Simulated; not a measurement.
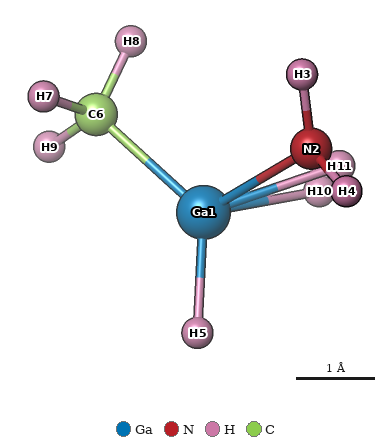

**Figure 1.** The structure as given in the input (ball-and-stick view, seen at a tilt; atoms are numbered from 1 in the order of the input). Sticks mark near contacts. Bond lengths as drawn: C–Ga 1.96 Å, C–H 1.10 Å, Ga–H 1.57 to 1.89 Å, Ga–N 1.98 Å and H–N 1.02 Å.

## Molecular dynamics, with input and output: CH$_{8}$GaN (part 1 of 4)

System: CH$_{8}$GaN.
Method: RKS PBE0/def2-SVP.

It belongs to a series of runs on one base structure; here: dynamics from the highest image of the converged band. Figures and captions count atoms from 1; the log counts them from 0 in places.

### Output
```
Engine: dft, aarch64-unknown-linux-gnu
Functional definition: PBE0
  parameter a = 0.25
  parameter kappa = 0.804
  parameter beta = 0.06672455060314922
  exchange = (1 - a)*pbe_x(kappa = kappa, mu = beta*pi^2/3) + a*exact_x
  correlation = pbe_c(beta = beta)
1101 factors; integrals over basis functions are off by at most 4.6e-4 eV
mean field evaluation 1: about -55006.3959 eV, gradient 6.6e1 eV
mean field evaluation 2: about -54996.1765 eV, gradient 9.1e1 eV
mean field evaluation 4: about -55015.5026 eV, gradient 4.8e0 eV
mean field evaluation 8: about -55015.5658 eV, gradient 1.7e-1 eV
mean field evaluation 16: about -55015.5658 eV, gradient 3.9e-5 eV
mean field -55015.56579800 eV, -2021.7847521866 hartree, gradient 3.9e-5 eV, S^2 0.000000; 0 other end points of the search recorded, 0 dependent functions left out
the calculation of the forces begins
reference -55015.56582840 eV, -2021.7847533037 hartree; 26, 26 occupied and 74, 74 virtual orbitals, 1101 factors
md step     0: t =     0.00 fs  T =   100.0 K  F+E_penalty+E_count = -55015.56579800 eV  E_kin = 0.116334 eV  conserved = -55015.44946400 eV  (25 SCF iters)
these checks for a lower state are left out or cut short: starts, cluster_reference, orbital_swaps, neighbouring_geometries, increment
1101 factors; integrals over basis functions are off by at most 4.3e-4 eV
mean field -55015.56364422 eV, -2021.7846730366 hartree, gradient 1.7e-5 eV, S^2 0.000000; 0 other end points of the search recorded, 0 dependent functions left out
the calculation of the forces begins
reference -55015.56367462 eV, -2021.7846741538 hartree; 26, 26 occupied and 74, 74 virtual orbitals, 1101 factors
md step     1: t =     0.50 fs  T =    98.2 K  F+E_penalty+E_count = -55015.56364422 eV  E_kin = 0.114207 eV  conserved = -55015.44943704 eV  (23 SCF iters)
[... from here on the SCF iterations and repeated set-up lines of each step are left out, up to the last step ...]
md step     2: t =     1.00 fs  T =    92.9 K  F+E_penalty+E_count = -55015.55740609 eV  E_kin = 0.108040 eV  conserved = -55015.44936621 eV  (23 SCF iters)
md step     3: t =     1.50 fs  T =    85.0 K  F+E_penalty+E_count = -55015.54819088 eV  E_kin = 0.098920 eV  conserved = -55015.44927119 eV  (23 SCF iters)
md step     4: t =     2.00 fs  T =    75.9 K  F+E_penalty+E_count = -55015.53749442 eV  E_kin = 0.088320 eV  conserved = -55015.44917458 eV  (23 SCF iters)
md step     5: t =     2.50 fs  T =    66.8 K  F+E_penalty+E_count = -55015.52684354 eV  E_kin = 0.077747 eV  conserved = -55015.44909687 eV  (23 SCF iters)
md step     6: t =     3.00 fs  T =    58.8 K  F+E_penalty+E_count = -55015.51747658 eV  E_kin = 0.068426 eV  conserved = -55015.44905047 eV  (23 SCF iters)
md step     7: t =     3.50 fs  T =    52.5 K  F+E_penalty+E_count = -55015.51013690 eV  E_kin = 0.061097 eV  conserved = -55015.44903951 eV  (23 SCF iters)
md step     8: t =     4.00 fs  T =    48.1 K  F+E_penalty+E_count = -55015.50500789 eV  E_kin = 0.055949 eV  conserved = -55015.44905883 eV  (24 SCF iters)
md step     9: t =     4.50 fs  T =    45.3 K  F+E_penalty+E_count = -55015.50179661 eV  E_kin = 0.052701 eV  conserved = -55015.44909549 eV  (23 SCF iters)
md step    10: t =     5.00 fs  T =    43.7 K  F+E_penalty+E_count = -55015.49993818 eV  E_kin = 0.050806 eV  conserved = -55015.44913219 eV  (25 SCF iters)
md step    11: t =     5.50 fs  T =    42.7 K  F+E_penalty+E_count = -55015.49886512 eV  E_kin = 0.049712 eV  conserved = -55015.44915312 eV  (24 SCF iters)
md step    12: t =     6.00 fs  T =    42.2 K  F+E_penalty+E_count = -55015.49825831 eV  E_kin = 0.049110 eV  conserved = -55015.44914814 eV  (25 SCF iters)
md step    13: t =     6.50 fs  T =    42.2 K  F+E_penalty+E_count = -55015.49819674 eV  E_kin = 0.049078 eV  conserved = -55015.44911835 eV  (24 SCF iters)
md step    14: t =     7.00 fs  T =    43.0 K  F+E_penalty+E_count = -55015.49913632 eV  E_kin = 0.050060 eV  conserved = -55015.44907601 eV  (24 SCF iters)
md step    15: t =     7.50 fs  T =    45.3 K  F+E_penalty+E_count = -55015.50171328 eV  E_kin = 0.052672 eV  conserved = -55015.44904094 eV  (24 SCF iters)
md step    16: t =     8.00 fs  T =    49.3 K  F+E_penalty+E_count = -55015.50644058 eV  E_kin = 0.057410 eV  conserved = -55015.44903107 eV  (25 SCF iters)
md step    17: t =     8.50 fs  T =    55.3 K  F+E_penalty+E_count = -55015.51343454 eV  E_kin = 0.064381 eV  conserved = -55015.44905346 eV  (24 SCF iters)
md step    18: t =     9.00 fs  T =    62.9 K  F+E_penalty+E_count = -55015.52231072 eV  E_kin = 0.073211 eV  conserved = -55015.44909953 eV  (25 SCF iters)
md step    19: t =     9.50 fs  T =    71.5 K  F+E_penalty+E_count = -55015.53231941 eV  E_kin = 0.083172 eV  conserved = -55015.44914763 eV  (24 SCF iters)
md step    20: t =    10.00 fs  T =    80.4 K  F+E_penalty+E_count = -55015.54268079 eV  E_kin = 0.093509 eV  conserved = -55015.44917200 eV  (26 SCF iters)
md step    21: t =    10.50 fs  T =    89.3 K  F+E_penalty+E_count = -55015.55298749 eV  E_kin = 0.103835 eV  conserved = -55015.44915223 eV  (26 SCF iters)
md step    22: t =    11.00 fs  T =    98.4 K  F+E_penalty+E_count = -55015.56352547 eV  E_kin = 0.114446 eV  conserved = -55015.44907997 eV  (25 SCF iters)
md step    23: t =    11.50 fs  T =   108.7 K  F+E_penalty+E_count = -55015.57541295 eV  E_kin = 0.126454 eV  conserved = -55015.44895940 eV  (25 SCF iters)
md step    24: t =    12.00 fs  T =   121.8 K  F+E_penalty+E_count = -55015.59054289 eV  E_kin = 0.141737 eV  conserved = -55015.44880554 eV  (25 SCF iters)
md step    25: t =    12.50 fs  T =   139.9 K  F+E_penalty+E_count = -55015.61136825 eV  E_kin = 0.162729 eV  conserved = -55015.44863914 eV  (25 SCF iters)
md step    26: t =    13.00 fs  T =   165.1 K  F+E_penalty+E_count = -55015.64058864 eV  E_kin = 0.192101 eV  conserved = -55015.44848814 eV  (25 SCF iters)
md step    27: t =    13.50 fs  T =   199.7 K  F+E_penalty+E_count = -55015.68073997 eV  E_kin = 0.232347 eV  conserved = -55015.44839305 eV  (25 SCF iters)
md step    28: t =    14.00 fs  T =   245.2 K  F+E_penalty+E_count = -55015.73361313 eV  E_kin = 0.285194 eV  conserved = -55015.44841923 eV  (25 SCF iters)
md step    29: t =    14.50 fs  T =   301.4 K  F+E_penalty+E_count = -55015.79933680 eV  E_kin = 0.350665 eV  conserved = -55015.44867148 eV  (25 SCF iters)
md step    30: t =    15.00 fs  T =   365.9 K  F+E_penalty+E_count = -55015.87494698 eV  E_kin = 0.425654 eV  conserved = -55015.44929284 eV  (25 SCF iters)
md step    31: t =    15.50 fs  T =   431.6 K  F+E_penalty+E_count = -55015.95252755 eV  E_kin = 0.502123 eV  conserved = -55015.45040475 eV  (25 SCF iters)
md step    32: t =    16.00 fs  T =   486.5 K  F+E_penalty+E_count = -55016.01791540 eV  E_kin = 0.565999 eV  conserved = -55015.45191690 eV  (25 SCF iters)
md step    33: t =    16.50 fs  T =   515.4 K  F+E_penalty+E_count = -55016.05279888 eV  E_kin = 0.599597 eV  conserved = -55015.45320167 eV  (25 SCF iters)
md step    34: t =    17.00 fs  T =   508.5 K  F+E_penalty+E_count = -55016.04451678 eV  E_kin = 0.591530 eV  conserved = -55015.45298694 eV  (25 SCF iters)
md step    35: t =    17.50 fs  T =   475.7 K  F+E_penalty+E_count = -55016.00376000 eV  E_kin = 0.553441 eV  conserved = -55015.45031889 eV  (25 SCF iters)
md step    36: t =    18.00 fs  T =   454.3 K  F+E_penalty+E_count = -55015.97510714 eV  E_kin = 0.528490 eV  conserved = -55015.44661756 eV  (24 SCF iters)
md step    37: t =    18.50 fs  T =   488.3 K  F+E_penalty+E_count = -55016.01368008 eV  E_kin = 0.568090 eV  conserved = -55015.44559009 eV  (25 SCF iters)
md step    38: t =    19.00 fs  T =   588.9 K  F+E_penalty+E_count = -55016.13377267 eV  E_kin = 0.685056 eV  conserved = -55015.44871647 eV  (24 SCF iters)
md step    39: t =    19.50 fs  T =   719.1 K  F+E_penalty+E_count = -55016.28959238 eV  E_kin = 0.836600 eV  conserved = -55015.45299189 eV  (25 SCF iters)
md step    40: t =    20.00 fs  T =   826.2 K  F+E_penalty+E_count = -55016.41629640 eV  E_kin = 0.961175 eV  conserved = -55015.45512154 eV  (25 SCF iters)
md step    41: t =    20.50 fs  T =   879.3 K  F+E_penalty+E_count = -55016.47767396 eV  E_kin = 1.022982 eV  conserved = -55015.45469238 eV  (26 SCF iters)
md step    42: t =    21.00 fs  T =   879.0 K  F+E_penalty+E_count = -55016.47555550 eV  E_kin = 1.022587 eV  conserved = -55015.45296845 eV  (25 SCF iters)
md step    43: t =    21.50 fs  T =   844.3 K  F+E_penalty+E_count = -55016.43331390 eV  E_kin = 0.982224 eV  conserved = -55015.45108960 eV  (25 SCF iters)
md step    44: t =    22.00 fs  T =   798.7 K  F+E_penalty+E_count = -55016.37876821 eV  E_kin = 0.929193 eV  conserved = -55015.44957505 eV  (25 SCF iters)
md step    45: t =    22.50 fs  T =   762.3 K  F+E_penalty+E_count = -55016.33539531 eV  E_kin = 0.886855 eV  conserved = -55015.44853983 eV  (25 SCF iters)
md step    46: t =    23.00 fs  T =   749.4 K  F+E_penalty+E_count = -55016.31972811 eV  E_kin = 0.871769 eV  conserved = -55015.44795904 eV  (25 SCF iters)
md step    47: t =    23.50 fs  T =   768.0 K  F+E_penalty+E_count = -55016.34121508 eV  E_kin = 0.893405 eV  conserved = -55015.44780981 eV  (25 SCF iters)
md step    48: t =    24.00 fs  T =   820.2 K  F+E_penalty+E_count = -55016.40231680 eV  E_kin = 0.954193 eV  conserved = -55015.44812337 eV  (25 SCF iters)
md step    49: t =    24.50 fs  T =   901.7 K  F+E_penalty+E_count = -55016.49798387 eV  E_kin = 1.048999 eV  conserved = -55015.44898534 eV  (25 SCF iters)
md step    50: t =    25.00 fs  T =  1000.6 K  F+E_penalty+E_count = -55016.61452794 eV  E_kin = 1.164042 eV  conserved = -55015.45048615 eV  (25 SCF iters)
md step    51: t =    25.50 fs  T =  1097.0 K  F+E_penalty+E_count = -55016.72874373 eV  E_kin = 1.276165 eV  conserved = -55015.45257857 eV  (25 SCF iters)
md step    52: t =    26.00 fs  T =  1164.6 K  F+E_penalty+E_count = -55016.80956410 eV  E_kin = 1.354774 eV  conserved = -55015.45478983 eV  (25 SCF iters)
md step    53: t =    26.50 fs  T =  1178.1 K  F+E_penalty+E_count = -55016.82646072 eV  E_kin = 1.370566 eV  conserved = -55015.45589478 eV  (25 SCF iters)
md step    54: t =    27.00 fs  T =  1129.6 K  F+E_penalty+E_count = -55016.76836762 eV  E_kin = 1.314131 eV  conserved = -55015.45423640 eV  (25 SCF iters)
md step    55: t =    27.50 fs  T =  1045.8 K  F+E_penalty+E_count = -55016.66623659 eV  E_kin = 1.216565 eV  conserved = -55015.44967208 eV  (25 SCF iters)
md step    56: t =    28.00 fs  T =   984.2 K  F+E_penalty+E_count = -55016.59064870 eV  E_kin = 1.144982 eV  conserved = -55015.44566715 eV  (24 SCF iters)
md step    57: t =    28.50 fs  T =   991.8 K  F+E_penalty+E_count = -55016.60023407 eV  E_kin = 1.153821 eV  conserved = -55015.44641305 eV  (23 SCF iters)
md step    58: t =    29.00 fs  T =  1060.2 K  F+E_penalty+E_count = -55016.68430110 eV  E_kin = 1.233355 eV  conserved = -55015.45094608 eV  (24 SCF iters)
md step    59: t =    29.50 fs  T =  1135.5 K  F+E_penalty+E_count = -55016.77565683 eV  E_kin = 1.320991 eV  conserved = -55015.45466571 eV  (24 SCF iters)
md step    60: t =    30.00 fs  T =  1168.4 K  F+E_penalty+E_count = -55016.81459319 eV  E_kin = 1.359275 eV  conserved = -55015.45531780 eV  (25 SCF iters)
md step    61: t =    30.50 fs  T =  1144.2 K  F+E_penalty+E_count = -55016.78485190 eV  E_kin = 1.331044 eV  conserved = -55015.45380826 eV  (25 SCF iters)
md step    62: t =    31.00 fs  T =  1076.8 K  F+E_penalty+E_count = -55016.70440825 eV  E_kin = 1.252694 eV  conserved = -55015.45171423 eV  (26 SCF iters)
md step    63: t =    31.50 fs  T =   991.2 K  F+E_penalty+E_count = -55016.60297986 eV  E_kin = 1.153045 eV  conserved = -55015.44993519 eV  (24 SCF iters)
md step    64: t =    32.00 fs  T =   910.1 K  F+E_penalty+E_count = -55016.50751211 eV  E_kin = 1.058793 eV  conserved = -55015.44871864 eV  (24 SCF iters)
md step    65: t =    32.50 fs  T =   850.3 K  F+E_penalty+E_count = -55016.43722116 eV  E_kin = 0.989199 eV  conserved = -55015.44802235 eV  (24 SCF iters)
md step    66: t =    33.00 fs  T =   821.5 K  F+E_penalty+E_count = -55016.40342189 eV  E_kin = 0.955656 eV  conserved = -55015.44776594 eV  (24 SCF iters)
md step    67: t =    33.50 fs  T =   827.3 K  F+E_penalty+E_count = -55016.41035138 eV  E_kin = 0.962415 eV  conserved = -55015.44793634 eV  (24 SCF iters)
md step    68: t =    34.00 fs  T =   865.3 K  F+E_penalty+E_count = -55016.45525073 eV  E_kin = 1.006642 eV  conserved = -55015.44860826 eV  (24 SCF iters)
md step    69: t =    34.50 fs  T =   926.2 K  F+E_penalty+E_count = -55016.52735956 eV  E_kin = 1.077458 eV  conserved = -55015.44990114 eV  (24 SCF iters)
md step    70: t =    35.00 fs  T =   992.6 K  F+E_penalty+E_count = -55016.60655880 eV  E_kin = 1.154720 eV  conserved = -55015.45183917 eV  (24 SCF iters)
md step    71: t =    35.50 fs  T =  1040.0 K  F+E_penalty+E_count = -55016.66390478 eV  E_kin = 1.209841 eV  conserved = -55015.45406349 eV  (23 SCF iters)
md step    72: t =    36.00 fs  T =  1042.6 K  F+E_penalty+E_count = -55016.66837712 eV  E_kin = 1.212919 eV  conserved = -55015.45545804 eV  (23 SCF iters)
md step    73: t =    36.50 fs  T =   988.6 K  F+E_penalty+E_count = -55016.60443556 eV  E_kin = 1.150119 eV  conserved = -55015.45431691 eV  (24 SCF iters)
md step    74: t =    37.00 fs  T =   898.7 K  F+E_penalty+E_count = -55016.49565693 eV  E_kin = 1.045512 eV  conserved = -55015.45014460 eV  (24 SCF iters)
md step    75: t =    37.50 fs  T =   826.4 K  F+E_penalty+E_count = -55016.40741167 eV  E_kin = 0.961372 eV  conserved = -55015.44603994 eV  (24 SCF iters)
md step    76: t =    38.00 fs  T =   819.5 K  F+E_penalty+E_count = -55016.39979076 eV  E_kin = 0.953347 eV  conserved = -55015.44644326 eV  (22 SCF iters)
md step    77: t =    38.50 fs  T =   873.2 K  F+E_penalty+E_count = -55016.46671582 eV  E_kin = 1.015830 eV  conserved = -55015.45088607 eV  (24 SCF iters)
md step    78: t =    39.00 fs  T =   934.9 K  F+E_penalty+E_count = -55016.54233799 eV  E_kin = 1.087648 eV  conserved = -55015.45468999 eV  (24 SCF iters)
md step    79: t =    39.50 fs  T =   954.7 K  F+E_penalty+E_count = -55016.56587225 eV  E_kin = 1.110584 eV  conserved = -55015.45528779 eV  (24 SCF iters)
md step    80: t =    40.00 fs  T =   918.2 K  F+E_penalty+E_count = -55016.52173562 eV  E_kin = 1.068154 eV  conserved = -55015.45358121 eV  (24 SCF iters)
md step    81: t =    40.50 fs  T =   841.8 K  F+E_penalty+E_count = -55016.43063894 eV  E_kin = 0.979321 eV  conserved = -55015.45131777 eV  (24 SCF iters)
md step    82: t =    41.00 fs  T =   752.4 K  F+E_penalty+E_count = -55016.32474721 eV  E_kin = 0.875249 eV  conserved = -55015.44949837 eV  (24 SCF iters)
md step    83: t =    41.50 fs  T =   673.3 K  F+E_penalty+E_count = -55016.23159198 eV  E_kin = 0.783234 eV  conserved = -55015.44835811 eV  (24 SCF iters)
md step    84: t =    42.00 fs  T =   620.1 K  F+E_penalty+E_count = -55016.16918616 eV  E_kin = 0.721390 eV  conserved = -55015.44779640 eV  (25 SCF iters)
md step    85: t =    42.50 fs  T =   600.9 K  F+E_penalty+E_count = -55016.14669758 eV  E_kin = 0.699010 eV  conserved = -55015.44768726 eV  (24 SCF iters)
md step    86: t =    43.00 fs  T =   617.2 K  F+E_penalty+E_count = -55016.16599516 eV  E_kin = 0.717993 eV  conserved = -55015.44800199 eV  (24 SCF iters)
md step    87: t =    43.50 fs  T =   664.7 K  F+E_penalty+E_count = -55016.22203098 eV  E_kin = 0.773218 eV  conserved = -55015.44881326 eV  (24 SCF iters)
md step    88: t =    44.00 fs  T =   732.1 K  F+E_penalty+E_count = -55016.30192109 eV  E_kin = 0.851697 eV  conserved = -55015.45022391 eV  (24 SCF iters)
md step    89: t =    44.50 fs  T =   800.9 K  F+E_penalty+E_count = -55016.38387966 eV  E_kin = 0.931679 eV  conserved = -55015.45220063 eV  (24 SCF iters)
md step    90: t =    45.00 fs  T =   846.2 K  F+E_penalty+E_count = -55016.43863992 eV  E_kin = 0.984363 eV  conserved = -55015.45427708 eV  (24 SCF iters)
md step    91: t =    45.50 fs  T =   844.5 K  F+E_penalty+E_count = -55016.43768497 eV  E_kin = 0.982420 eV  conserved = -55015.45526524 eV  (24 SCF iters)
md step    92: t =    46.00 fs  T =   788.9 K  F+E_penalty+E_count = -55016.37147378 eV  E_kin = 0.917810 eV  conserved = -55015.45366409 eV  (24 SCF iters)
md step    93: t =    46.50 fs  T =   704.9 K  F+E_penalty+E_count = -55016.26963466 eV  E_kin = 0.820074 eV  conserved = -55015.44956084 eV  (24 SCF iters)
md step    94: t =    47.00 fs  T =   644.1 K  F+E_penalty+E_count = -55016.19562656 eV  E_kin = 0.749338 eV  conserved = -55015.44628823 eV  (25 SCF iters)
md step    95: t =    47.50 fs  T =   644.9 K  F+E_penalty+E_count = -55016.19759431 eV  E_kin = 0.750272 eV  conserved = -55015.44732228 eV  (25 SCF iters)
md step    96: t =    48.00 fs  T =   695.8 K  F+E_penalty+E_count = -55016.26081235 eV  E_kin = 0.809506 eV  conserved = -55015.45130657 eV  (24 SCF iters)
md step    97: t =    48.50 fs  T =   749.4 K  F+E_penalty+E_count = -55016.32592658 eV  E_kin = 0.871789 eV  conserved = -55015.45413748 eV  (24 SCF iters)
md step    98: t =    49.00 fs  T =   767.0 K  F+E_penalty+E_count = -55016.34644432 eV  E_kin = 0.892236 eV  conserved = -55015.45420844 eV  (24 SCF iters)
md step    99: t =    49.50 fs  T =   741.4 K  F+E_penalty+E_count = -55016.31521390 eV  E_kin = 0.862545 eV  conserved = -55015.45266901 eV  (24 SCF iters)
md step   100: t =    50.00 fs  T =   687.7 K  F+E_penalty+E_count = -55016.25102996 eV  E_kin = 0.800035 eV  conserved = -55015.45099535 eV  (24 SCF iters)
md step   101: t =    50.50 fs  T =   625.4 K  F+E_penalty+E_count = -55016.17732275 eV  E_kin = 0.727498 eV  conserved = -55015.44982474 eV  (24 SCF iters)
md step   102: t =    51.00 fs  T =   569.4 K  F+E_penalty+E_count = -55016.11154895 eV  E_kin = 0.662409 eV  conserved = -55015.44913955 eV  (24 SCF iters)
md step   103: t =    51.50 fs  T =   529.2 K  F+E_penalty+E_count = -55016.06434307 eV  E_kin = 0.615595 eV  conserved = -55015.44874772 eV  (25 SCF iters)
md step   104: t =    52.00 fs  T =   510.0 K  F+E_penalty+E_count = -55016.04181791 eV  E_kin = 0.593261 eV  conserved = -55015.44855724 eV  (24 SCF iters)
md step   105: t =    52.50 fs  T =   514.2 K  F+E_penalty+E_count = -55016.04677145 eV  E_kin = 0.598148 eV  conserved = -55015.44862380 eV  (25 SCF iters)
md step   106: t =    53.00 fs  T =   540.5 K  F+E_penalty+E_count = -55016.07785084 eV  E_kin = 0.628758 eV  conserved = -55015.44909285 eV  (24 SCF iters)
md step   107: t =    53.50 fs  T =   582.3 K  F+E_penalty+E_count = -55016.12748520 eV  E_kin = 0.677380 eV  conserved = -55015.45010520 eV  (24 SCF iters)
md step   108: t =    54.00 fs  T =   626.2 K  F+E_penalty+E_count = -55016.18009691 eV  E_kin = 0.728438 eV  conserved = -55015.45165860 eV  (24 SCF iters)
md step   109: t =    54.50 fs  T =   652.8 K  F+E_penalty+E_count = -55016.21281590 eV  E_kin = 0.759427 eV  conserved = -55015.45338931 eV  (24 SCF iters)
md step   110: t =    55.00 fs  T =   642.5 K  F+E_penalty+E_count = -55016.20186239 eV  E_kin = 0.747485 eV  conserved = -55015.45437739 eV  (24 SCF iters)
md step   111: t =    55.50 fs  T =   587.3 K  F+E_penalty+E_count = -55016.13671870 eV  E_kin = 0.683277 eV  conserved = -55015.45344204 eV  (24 SCF iters)
md step   112: t =    56.00 fs  T =   503.7 K  F+E_penalty+E_count = -55016.03636460 eV  E_kin = 0.585919 eV  conserved = -55015.45044589 eV  (24 SCF iters)
md step   113: t =    56.50 fs  T =   430.5 K  F+E_penalty+E_count = -55015.94841138 eV  E_kin = 0.500836 eV  conserved = -55015.44757547 eV  (24 SCF iters)
```

Run time: the PBE0/def2-SVP dynamics run behind this (11 atoms in its input) took 12 min (wall time) on 2 threads of Arm Neoverse N1, with a peak memory of 0.21 GiB. Command: `dft run input.yaml --threads 2 --pin off --max-ram 3072MiB --backend cpu --events-out ev --progress --plain --runs-dir out`. The host was shared, and the program was a development build.
